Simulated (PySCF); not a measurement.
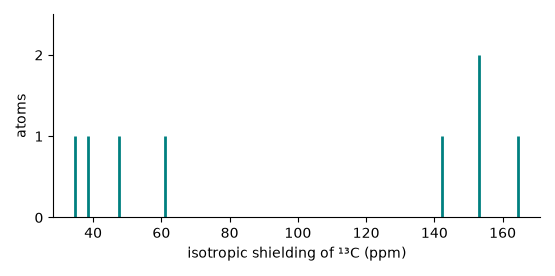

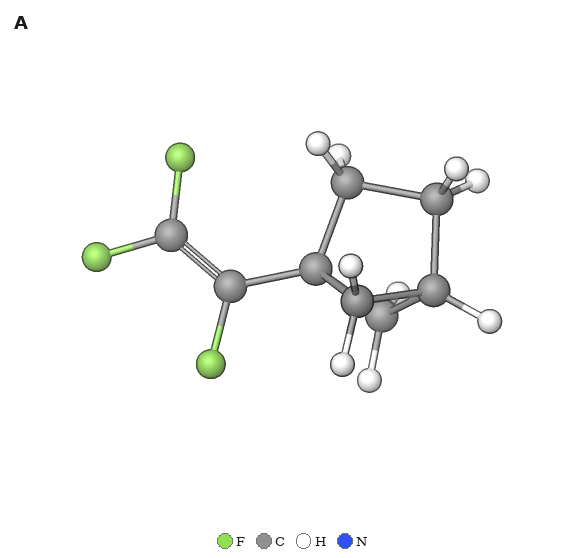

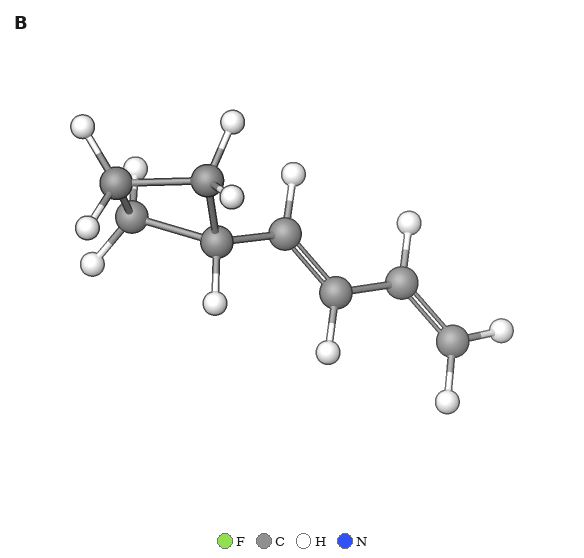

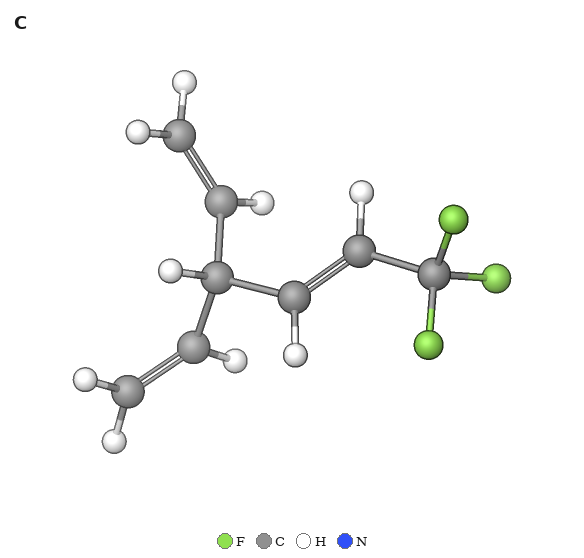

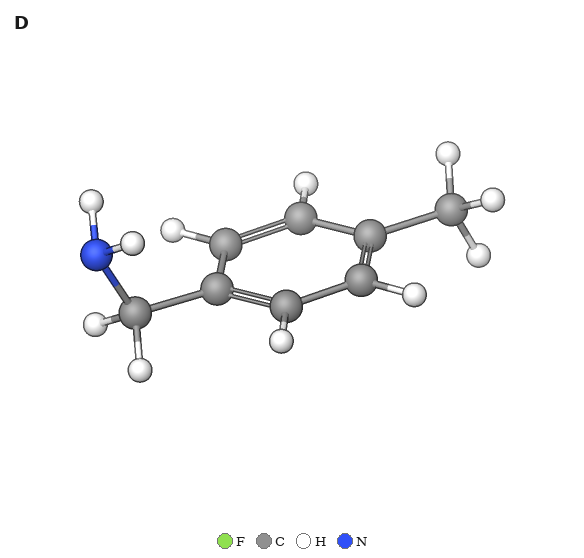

The sticks are computed shieldings of one of the molecules, for one fixed geometry (PBE0-D3(BJ)/def2-SVP) with near-equal lines merged to their mean. Low shielding means a high chemical shift. Method: GIAO PBE0/pcSseg-1 NMR shielding, non-relativistic, IEF-PCM benzene (PySCF 2.14.0).

**Which molecule gives this pattern?**

B, `C=C/C=C/C1CCC1`. Its 8 C atoms give lines at 34.8, 38.6, 47.5, 61.0, 142.3, 153.0 (2 atoms), 164.5 ppm.

Cost: 4 timed runs behind this (PBE0/pcSseg-1 NMR shielding; inputs of 20 atoms) took 65 s to 1.8 min of wall time each, on one thread (processor not recorded).
